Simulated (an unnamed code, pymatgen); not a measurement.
# SrZn₃: calculated diffraction lines

Space group P6_3/mmc (no. 194), a = 7.1086 Å, c = 4.2965 Å.

```
site  atom       x       y    z
  2c    Sr     2/3     1/3  3/4
  6h    Zn  0.7435  0.8717  3/4
```

The structure is made up (other elements in a known structure type) and was relaxed with DFT (PBE) in that symmetry; it need not be stable.

Q: Which lines appear with Cu Kα (mean) X-rays, λ = 1.54184 Å between 5° and 75°, and how strong are they (lines of intensity 2 or more; isotropic B of 0.72 Å² (Sr) and 1.05 Å² (Zn))?

```
2θ (°)   d (Å)      I  hkl
14.388  6.1562   26.3  100
25.054  3.5543    7.4  110
25.278  3.5233   10.4  101
29.009  3.0781   26.3  200
35.889  2.5022  100.0  201
38.698  2.3268   19.5  210
42.061  2.1482   18.6  002
44.678  2.0283    2.6  102
49.206  1.8517   19.8  301
49.583  1.8385    2.1  112
51.417  1.7771   10.1  220
51.904  1.7616    9.1  202
58.137  1.5867   15.6  311
58.473  1.5784   10.1  212
60.120  1.5391    2.5  400
64.291  1.4489    3.1  401
66.165  1.4123    4.2  320
68.526  1.3693    7.5  222
70.141  1.3417    3.0  321
72.841  1.2985    9.6  203
73.920  1.2822    2.3  411
```

The strongest lines are 201 at 35.89°, 200 at 29.01° and 100 at 14.39°. These are simulated lines (pymatgen; kinematic powder X-ray diffraction, neutral independent atoms without anomalous dispersion, Lorentz-polarisation factor of an unpolarised beam without monochromator).

Intensity goes as |F|² × multiplicity × Lorentz-polarisation factor, with F = Σ f exp(−B s²) × Σ exp 2πi(hx + ky + lz) over the elements, s = sin θ/λ (f in electrons):

| hkl | s (Å⁻¹) | Sr: f·T × phase sum | Zn: f·T × phase sum | abs F | m | LP | I |
| --- | --- | --- | --- | --- | --- | --- | --- |
| 201 | 0.200 | 29.11 × (1.73) | 23.31 × (4.16) | 147.4 | 12 | 18.3 | 100.0 |
| 101 | 0.142 | 32.09 × (-1.73) | 25.87 × (0.89) | 32.6 | 12 | 38.9 | 10.4 |
| 212 | 0.317 | 23.54 × (1.00) | 18.10 × (1.87) | 57.4 | 24 | 6.1 | 10.1 |

For 201, |F| is 74 % of what all atoms in phase would give; for 101 it is 15 %.

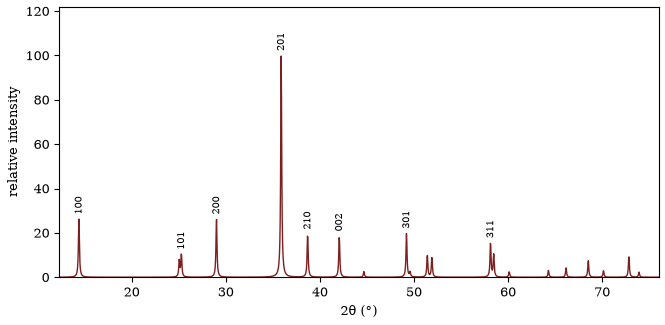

The lines, drawn with a common width; the strongest carry their indices.

Run times and hardware (SrZn3), all on 4 threads of Arm Neoverse V2, shared host:

| program | run | level | atoms | k-mesh | cutoff | wall time |
| --- | --- | --- | --- | --- | --- | --- |
| pymatgen | X-ray powder pattern | – | – | – | – | 1.2 s |
| unnamed code | cell relaxation | PBE | 8 | 5×5×6 | 420 eV | 45 s |

[Logs are printed without paths, hosts, clocks, repeated set-up lines and the standing remarks that a program may print on its own settings, such as how far it seeks lower states.]

[A formula made up here can match a known compound.]
